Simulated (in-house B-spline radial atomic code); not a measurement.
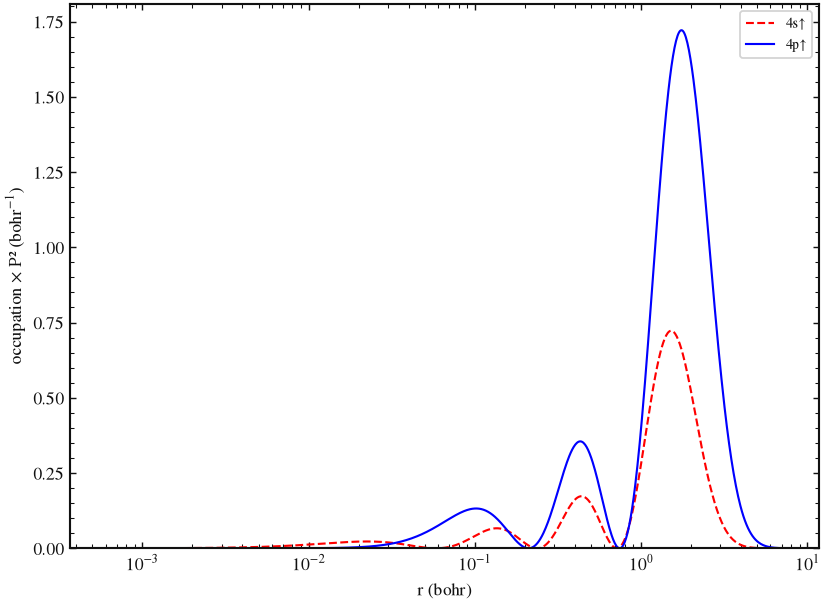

System: the selenium ion Se⁺, configuration [Ar] 3d10 4s2 4p3 (high spin). Theory: non-relativistic LDA (Slater, VWN5), spin-polarised, spherical fractional occupations, point nucleus, basis-set limit (computed with an in-house B-spline radial code).

```
Z = 34
electrons = 33.0
configuration = [Ar] 3d10 4s2 4p3
hamiltonian = nr
method = lda,vwn
spin_polarised = True
```

Launched within a batch that task.json describes:
```bash
python run_scf.py task.json out
```

The plot shows the radial probability densities P² of 4p up and 4s up, each times its occupation.

Q: Read the plot.

Answer: 4s up: outer maximum at 1.52 bohr, ⟨r⟩ = 1.77 bohr, 3 nodes, eigenvalue −27.3 eV; 4p up: outer maximum at 1.75 bohr, ⟨r⟩ = 2.10 bohr, 2 nodes, eigenvalue −16.5 eV.

Time and hardware: a run of the calculation behind this took 0.4 s of wall time on one thread (processor not recorded).
